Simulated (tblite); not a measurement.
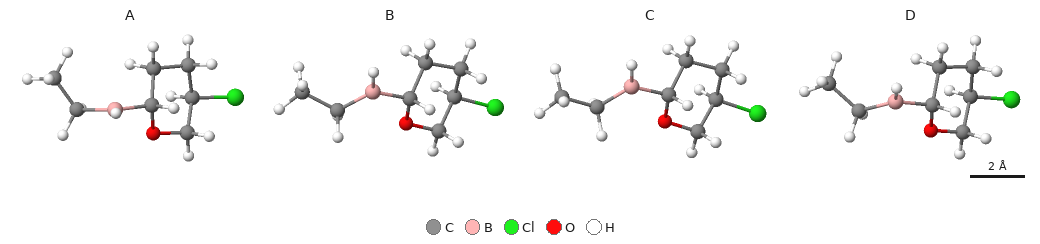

4 geometries from one relaxation of C7H14BClO, in shuffled order. A ball-and-stick model, seen at a tilt.

Method: tblite 0.8.0, GFN2-xTB geometry optimisation, gas phase. 

> Put them in the order of the run, from the start to the converged end.

A, D, B, C. They are steps 0, 60, 114, 199, at +33.6 kJ/mol, +5.98 kJ/mol, +1.54 kJ/mol relative to the last. After 199 geometry steps the energy has fallen by 33.6 kJ/mol. The largest move after the best rigid fit is that of an H atom, 1.88 Å. By element the largest moves are H 1.88 Å, B 0.90 Å, C 0.90 Å, Cl 0.61 Å, O 0.58 Å. Among the contacts that change: B–C 1.600 → 1.563 Å, C–H 1.118 → 1.092 Å, B–H 1.195 → 1.170 Å, C–O 1.426 → 1.402 Å. Among the angles between lasting bonds that change: C–C–B 111.8° → 117.3°, H–C–H 108.2° → 103.5°, C–B–H 118.4° → 123.2°. Groups turn about B–C by about 60°, B–C by about 60°.

Run time: the GFN2-xTB geometry optimisation behind this (24 atoms in its input) needed 1.8 s on one thread of Arm Neoverse V2, with a peak memory of 0.18 GiB. The host was shared, so the time is rough.
